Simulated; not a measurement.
# 1T-PbSSe monolayer: dipole of the cell against applied field, fitted and tested on a withheld row

System: 1T-PbSSe monolayer, 1 Se, 1 Pb and 1 S in the cell. Cell as run: a = 3.878, b = 3.878, c = 21.236 Å, angles 90.0, 90.0, 120.0°, 3 atoms. From the study “1T-PbSSe monolayer in a perpendicular field”.

Method: plane-wave DFT, PBE-D3(BJ), built-in PAW; response to a field along the normal, atoms held. The program's warnings: xc potential rough in thin density. Semilocal functionals give gaps that are too small, and excitons are not included. The field series itself is without spin-orbit coupling.

The table, with one value held back:

```tsv
applied field (V/Å)	dipole of the cell (e·Å)
-0.05	-0.0446
0	-0.0258
0.05	-0.0069
0.1	0.0119
0.2	?
0.3	0.0873
```

What dipole of the cell should the row at applied field = 0.2 V/Å hold? Fit a suitable law to the other rows.

**Law.** In a weak field the induced dipole is proportional to the field, so the points should lie on a straight line whose intercept is the permanent dipole. In symbols, p = c0 + c1 F, with dipole of the cell in e·Å.

**Fit.** Least squares on 5 rows: the means are 0.08 for F and 0.00438 for the value; the sums about the means are Sxx = 0.073 and Sxy = 0.027513. So c1 = Sxy/Sxx = 0.37689 and c0 = 0.00438 − c1 × 0.08 = -0.025771.

```tsv
applied field (V/Å)	computed	fit	computed − fit
-0.05	-0.0446	-0.04462	0.00002
0	-0.0258	-0.02577	-0.00003
0.05	-0.0069	-0.00693	0.00003
0.1	0.0119	0.01192	-0.00002
0.3	0.0873	0.08730	0.00000
```

The slope, 0.377 e Å²/V, is the response of the cell; times 14.40 eV Å it is a polarisability volume α of 5.43 Å³. Over the cell's area of 13.02 Å², 4πα/A = 5.24 Å, which in a slab model is d (1 − 1/ε).

**Prediction.** At applied field = 0.2 V/Å the law predicts 0.04961 e·Å. The computed value is 0.0496 e·Å, within one unit of its last digit of the prediction. The row lies between fitted rows, so this is an interpolation. The miss is of the size of the rounding of the printed values.

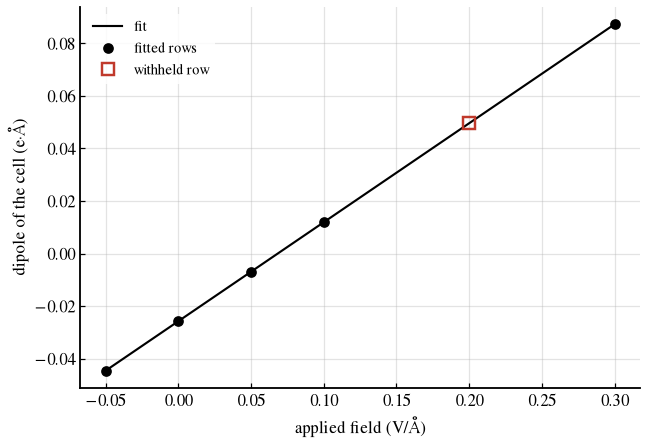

The rows, the fitted law and the withheld row.

Measured cost of this study's runs, whether or not they are used above (PBE-D3(BJ), PbSeS, 3 atoms, k-mesh 18×18×1, cutoff 420 eV), all on 2 threads of Arm Neoverse V1, shared host:

| run | runs | wall time |
| --- | --- | --- |
| SCF, bands and DOS | 2 | 29 to 30 s each |
| SCF and bands | 4 | 20 s each |

[Logs are printed without paths, hosts, clocks, repeated set-up lines and the standing remarks that a program may print on its own settings, such as how far it seeks lower states.]

[Hosts, paths, dates, database ids (printed as entryN), source tags and the programs' standing remarks are cut or masked in the printed files.]

[Maps of the electrostatic potential energy from the program leave out the sawtooth potential of an applied field or a dipole correction, so their vacuum need not be flat; planar profiles and work functions include it.]
